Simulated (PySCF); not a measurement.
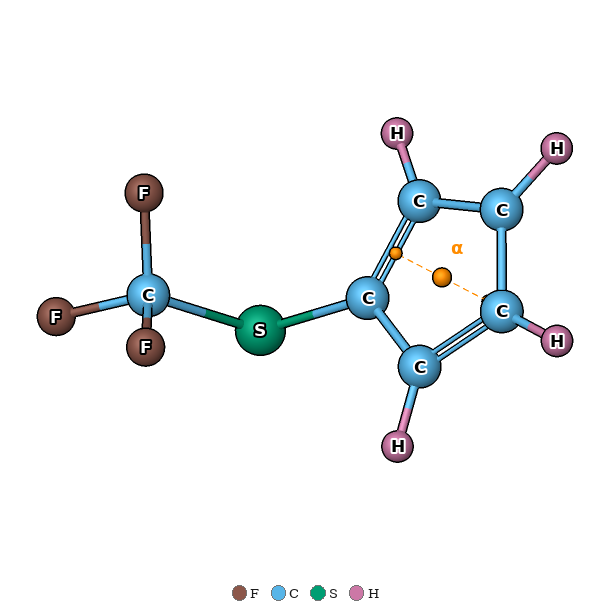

The small points mark where nucleus-independent chemical shifts (NICS) were computed: at the centre of each lettered ring and 1 Å above and below it. Charge −1, singlet. The geometry was computed by an optimisation with GFN2-xTB. No frequency run is at hand to confirm it as a minimum. Method: GIAO PBE0/pcSseg-1 NMR shielding, non-relativistic, gas phase (PySCF 2.14.0).

Give NICS(0), NICS(1) and the out-of-plane component NICS(1)zz for each ring (means of the two sides).

```json
{"ring": "α", "members": "C5", "NICS(0)": "−13.4", "NICS(1)": "−11.5", "NICS(1)zz": "−30.3"}
```

Values in ppm.

Question: What do the values say about the ring currents?

Answer: Ring α: diatropic, as in an aromatic ring. NICS is one index among several.

The PBE0/pcSseg-1 NMR shielding run behind this (14 atoms in its input) needed 52 s on one thread of Intel Xeon Platinum 8488C, with a peak memory of 0.86 GiB. The host was shared, so the time is rough.
